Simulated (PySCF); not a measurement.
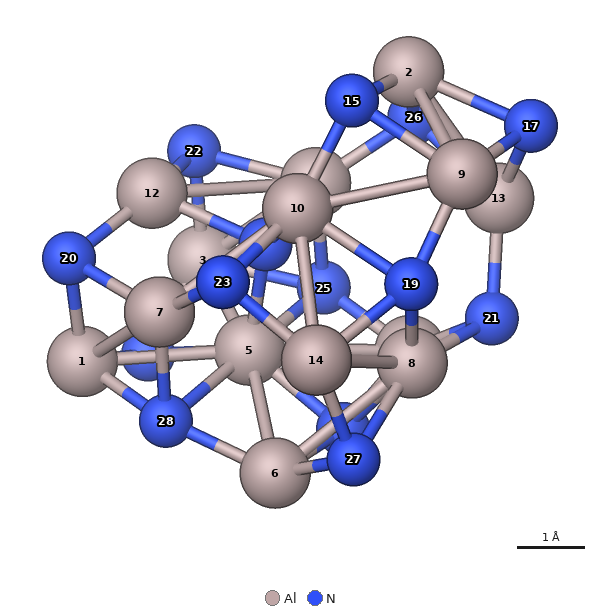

The structure as given in the input (ball-and-stick view, seen at a tilt; atoms are numbered from 1 in the order of the input). Sticks mark near contacts. Bond lengths as drawn: Al–Al 2.49 to 2.63 Å and Al–N 1.78 to 2.19 Å.

## NMR shielding calculation, with input and output: Al₁₄N₁₄

Al₁₄N₁₄, computed with common gauge origin OPBE/pcSseg-0 NMR shielding, non-relativistic, gas phase (PySCF 2.14.0).

Some settings of this run were made unusual or wrong on purpose. The geometry comes from this level: GFN2-xTB. Figures and captions count atoms from 1; the log counts them from 0 in places.

## The input
```
{"job": {"kind": "nmr", "basis": "pcSseg-0", "pop": false, "xc": "OPBE", "gauge": [10, 10, 10], "scf": {"max_cycle": 52}}, "charge": 0, "multiplicity": 1}
Al    -1.518569     3.140489    -1.088853
Al     2.067243    -1.112570     2.492042
Al     1.749193     2.692468    -1.312960
Al     1.424075    -0.787486    -2.163690
Al    -0.165097     1.043100    -1.420412
Al    -2.260998    -0.279132    -2.054007
Al    -2.181850     1.321440     0.531597
Al    -0.549131    -1.917329    -0.916289
Al     0.269578    -2.788163     2.096236
Al    -0.738493    -0.474803     1.751849
Al     1.986497     0.712754     0.247890
Al     0.193373     2.499425     0.932767
Al     2.260131    -2.208830     0.269633
Al    -2.684906    -1.515872     0.458909
N      0.356523    -1.051412     3.076936
N      0.019635     0.601228     0.435256
N      2.025313    -3.080724     1.869988
N      0.050833     2.902412    -1.947299
N     -1.003706    -2.364984     0.871765
N     -1.518688     3.102601     0.773449
N      1.283137    -2.341642    -1.237921
N      1.946026     2.675054     0.519661
N     -2.608972    -0.078745     1.576100
N     -0.429494    -0.501325    -2.414212
N      2.004832     0.853865    -1.675614
N      2.964850    -0.577960     0.997363
N     -2.633746    -1.861030    -1.308176
N     -2.320128     1.413687    -1.353682
```

The first line tells a small driver script what to run in PySCF; the rest is the geometry in Å.

Hardware: 2 CPU threads, shared host.

Run as:
```bash
OMP_NUM_THREADS=2 python <driver script> task.json out
```

## Output
```
final grid: 281200 points
cycle   1  E = -4154.1088417486  dE =  5.891e+00  |g| = 2.050e+00  |ddm| = 1.146e+01
cycle   2  E = -4147.8594445493  dE =  6.249e+00  |g| = 4.679e+00  |ddm| = 2.237e+01
cycle   3  E = -4154.6608560505  dE = -6.801e+00  |g| = 1.320e+00  |ddm| = 1.812e+01
cycle   4  E = -4155.1400068068  dE = -4.792e-01  |g| = 3.356e-01  |ddm| = 3.445e+00
cycle   5  E = -4155.1470973387  dE = -7.091e-03  |g| = 3.191e-01  |ddm| = 1.558e+00
cycle   6  E = -4155.1704463516  dE = -2.335e-02  |g| = 1.310e-01  |ddm| = 9.251e-01
cycle   7  E = -4155.1748313968  dE = -4.385e-03  |g| = 4.051e-02  |ddm| = 4.130e-01
cycle   8  E = -4155.1751502659  dE = -3.189e-04  |g| = 2.361e-02  |ddm| = 1.382e-01
cycle   9  E = -4155.1752801975  dE = -1.299e-04  |g| = 5.759e-03  |ddm| = 5.713e-02
cycle  10  E = -4155.1752847781  dE = -4.581e-06  |g| = 4.655e-03  |ddm| = 1.941e-02
cycle  11  E = -4155.1752904945  dE = -5.716e-06  |g| = 1.613e-03  |ddm| = 1.344e-02
cycle  12  E = -4155.1752920384  dE = -1.544e-06  |g| = 9.335e-04  |ddm| = 6.933e-03
cycle  13  E = -4155.1752929060  dE = -8.676e-07  |g| = 7.266e-04  |ddm| = 3.443e-03
cycle  14  E = -4155.1752923539  dE =  5.521e-07  |g| = 2.688e-04  |ddm| = 1.940e-03
cycle  15  E = -4155.1752878084  dE =  4.546e-06  |g| = 1.594e-04  |ddm| = 9.224e-04
cycle  16  E = -4155.1752921633  dE = -4.355e-06  |g| = 4.361e-05  |ddm| = 4.224e-04
converged SCF energy = -4155.1752921633

GIAO shielding tensors (ppm)
atom      isotropic    diamagn.    paramagn.     s11        s22        s33       span
  0 Al     705.587    1038.131    -332.545   -555.485    888.064   1784.181   2339.665
  1 Al    1739.353    2719.975    -980.621    486.716   2224.038   2507.306   2020.590
  2 Al    1397.492    2180.526    -783.035    214.346   1789.997   2188.132   1973.786
  3 Al     171.288     418.837    -247.549   -864.899   -120.553   1499.315   2364.214
  4 Al     716.254    1035.095    -318.840    182.231    483.137   1483.395   1301.164
  5 Al    -681.683    -851.245     169.562  -1680.141  -1234.457    869.549   2549.690
  6 Al     636.385    1147.952    -511.567   -382.579    504.343   1787.392   2169.971
  7 Al    -207.445    -207.803       0.358  -1180.530   -611.404   1169.599   2350.129
  8 Al     319.124     570.570    -251.446   -981.575    441.467   1497.480   2479.055
  9 Al    1320.991    1967.149    -646.157    494.507   1292.956   2175.512   1681.005
 10 Al    1761.002    2747.574    -986.572    752.848   2045.982   2484.176   1731.328
 11 Al    1949.122    3026.622   -1077.499    639.331   2461.786   2746.250   2106.919
 12 Al     583.982    1064.261    -480.279   -584.589    671.537   1664.998   2249.587
 13 Al    -385.232    -372.022     -13.210  -1254.583   -958.617   1057.503   2312.085
 14 N     1499.708    1874.656    -374.948   -453.910   1798.528   3154.507   3608.417
 15 N     1150.142    1742.604    -592.462    698.593   1321.866   1429.966    731.373
 16 N      149.538     541.460    -391.921  -2051.675    171.662   2328.628   4380.302
 17 N       95.804     664.162    -568.358  -1687.575    -79.334   2054.322   3741.897
 18 N     -683.473    -456.707    -226.766  -1802.720  -1387.887   1140.188   2942.908
 19 N     1369.162    1707.546    -338.384   -737.028   1883.381   2961.132   3698.160
 20 N    -1042.985    -586.817    -456.168  -2575.306  -1839.012   1285.365   3860.671
 21 N     2690.721    2973.176    -282.455    492.609   3500.347   4079.207   3586.598
 22 N      204.118     470.782    -266.664  -1522.976    -19.694   2155.024   3678.000
 23 N    -1166.451    -979.305    -187.146  -2473.331  -2017.014    990.992   3464.323
 24 N      792.097    1111.656    -319.560   -773.464    914.911   2234.843   3008.308
 25 N     1788.774    2213.345    -424.571      9.554   2259.763   3097.004   3087.449
 26 N    -2496.859   -1905.439    -591.420  -4378.793  -3637.453    525.670   4904.462
 27 N     -759.457    -569.076    -190.381  -1971.509  -1526.682   1219.818   3191.327
```

## Outcome

| quantity | value |
| --- | --- |
| outcome | converged |
| total energy | −4155.175292 hartree |
| HOMO | −5.32 eV |
| LUMO | −3.65 eV |
| dipole moment | 4.82 D |
| isotropic shielding, Al | −681.7 to 1949.1 ppm |
| isotropic shielding, N | −2496.9 to 2690.7 ppm |
| wall time | 29 s (CPU time 55 s) |
| peak memory | 1.2 GiB |

Some settings of this run were drawn to be unusual or wrong; see gauge = [10, 10, 10]. It converged; results that depend on the unusual settings are not reference values.

Hardware: 2 threads of Intel Xeon Platinum 8259CL. The machine was shared with other jobs.
